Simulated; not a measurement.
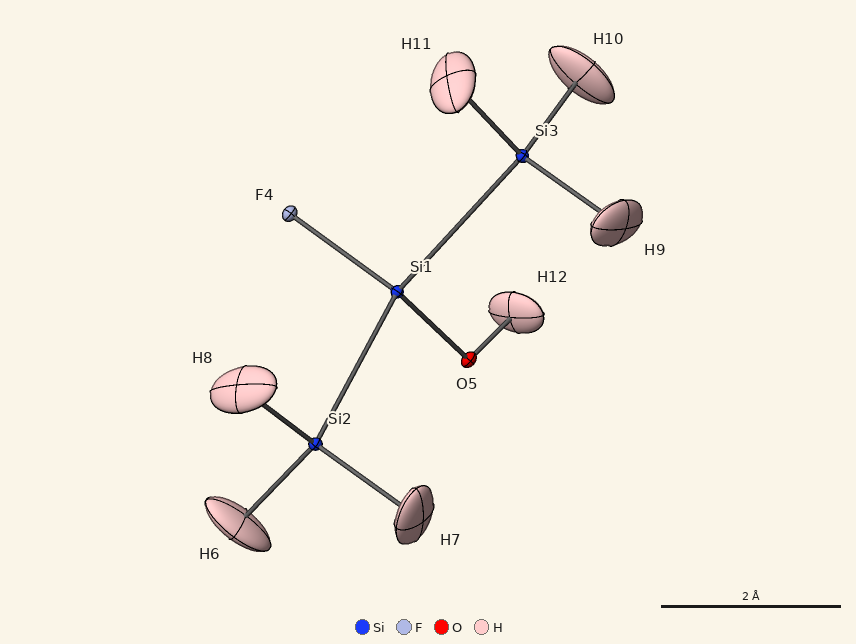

Displacement ellipsoids at the 50 % level, from the internal vibrations of the free molecule (harmonic, no overall translation or rotation; no half-axis is drawn under 0.075 Å). Vibrations computed with RKS PBE0-D4/def2-TZVP. Temperature: 0 K (zero-point motion alone).

**Which atom moves most?**

H10, with U_eq = 0.0433 Å².

**Does H11 move more along its bond or across it?**

Across it: the root-mean-square amplitude is 0.090 Å along the bond and up to 0.291 Å across, since bending and torsion are softer than stretching.

List U_eq and the three principal root-mean-square amplitudes for each kind of atom.

| atom | U_eq (Å²) | rms amplitudes (Å) |
| --- | --- | --- |
| Si1 | 0.0013 | 0.031, 0.037, 0.038 |
| Si2 | 0.0014 | 0.028, 0.034, 0.047 |
| Si3 | 0.0014 | 0.028, 0.034, 0.047 |
| F4 | 0.0026 | 0.036, 0.054, 0.060 |
| O5 | 0.0029 | 0.039, 0.057, 0.062 |
| H6 | 0.0429 | 0.096, 0.185, 0.292 |
| H7 | 0.0419 | 0.090, 0.183, 0.290 |
| H8 | 0.0417 | 0.090, 0.183, 0.289 |
| H9 | 0.0412 | 0.091, 0.185, 0.285 |
| H10 | 0.0433 | 0.096, 0.187, 0.293 |
| H11 | 0.0423 | 0.090, 0.185, 0.291 |
| H12 | 0.0311 | 0.084, 0.161, 0.246 |

Timing: the PBE0-D4/def2-TZVP vibrational analysis behind this (12 atoms in its input) needed 94 s of wall time on one NVIDIA H100 GPU, with 4 threads of AMD EPYC 7R13. Command: `dft run in.yaml --threads 4 --pin off --events-out ev --progress --plain --max-ram 41984MiB --backend cuda --devices 0, --max-vram 37GiB`. The host and GPU were shared with other jobs. The program was a development build.
